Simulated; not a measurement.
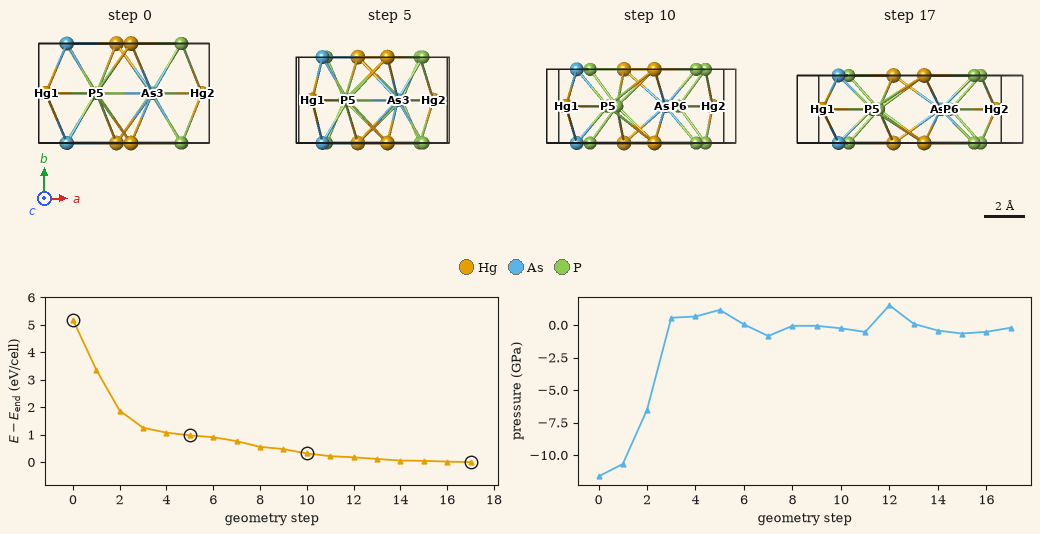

Frames of a relaxation of solid Hg2AsP3 (built on the Ca2ZnGa3-8 type type), marked on the history of the run. Style: ball-and-stick. Shown: the conventional cell (2 times the calculation's cell), along the c axis. Lengths and directions refer to the drawn axes.

Computed with DFT, PBEsol, plane waves, PAW.

Input file:
```yaml
crystal:
  lattice:
    - [5.94196914, -2.51100831, 0.0]
    - [5.94196914, 2.51100831, 0.0]
    - [-5.68577645, 0.0, 5.97026176]
  atoms:
    - { symbol: Hg, position: [0.54191781, 0.54191781, 0.79209152] }
    - { symbol: Hg, position: [0.45682906, 0.45682906, 0.20799813] }
    - { symbol: As, position: [0.16688537, 0.16688537, 0.60597549] }
    - { symbol: P, position: [0.83997636, 0.83997636, 0.39711084] }
    - { symbol: P, position: [0.83475948, 0.83475948, 0.77884633] }
    - { symbol: P, position: [0.15963193, 0.15963193, 0.21797769] }
kpoints:
  mp_grid: { grid: [6, 6, 4] }
hamiltonian:
  xc: pbesol
scf:
  occupations: { method: fermi_dirac, width: 0.03 }
relax:
  f_tol: 0.01
  cell: {}
  max_steps: 120
output:
  write_density: true
  write_potential: true
  elf: true
  volumetric_format: npy
```

Launched with:
```bash
dft run input.yaml --threads 2 --pin off --max-ram 2211MiB --backend cpu --events-out ev --progress --plain --runs-dir out
```

Describe the path.

Answer. The run was cut off at its time limit before the relaxation converged, so the last structure is only a point on the way. Hg2 moves most relative to the cell: 0.74 Å along [−3 0 −2]. Largest moves by element: Hg 0.74 Å, P 0.60 Å, As 0.49 Å. The drawn cell changes as follows: a 11.884 → 13.627 Å (+14.7 %), b 5.022 → 3.410 Å (−32.1 %), c 8.245 → 7.914 Å (−4.0 %), β 133.6° → 138.7°; the volume changes by −31.9 %. Near-neighbour distances that change, for instance: Hg1–Hg2 4.365 → 3.047 Å, Hg1–As3 3.576 → 4.625 Å, Hg2–P4 3.657 → 4.668 Å, As3–P4 2.972 → 3.927 Å. The space group stays Cm (No. 8). Over 17 geometry steps the energy falls by 5.197 eV per cell of the calculation. The largest force component goes from 0.67 to 0.083 eV/Å. Pressure: −11.63 GPa at the start and −0.21 GPa at the end. From step 0 to 5: Hg2 moves most (0.46 Å), volume −32.3 %, energy −4.221 eV per cell of the calculation. From step 5 to 10: P4 moves most (0.54 Å), volume +6.0 %, energy −0.659 eV per cell of the calculation. From step 10 to 17: As and P atoms move most (0.21 Å), volume −5.1 %, energy −0.316 eV per cell of the calculation.

Timing: a run of the PBEsol relaxation behind this (6 atoms in its input) was stopped at its time limit after 9.3 min of wall time on 2 threads of Arm Neoverse N1, with a peak memory of 0.67 GiB. The host was shared, and the program was a development build.
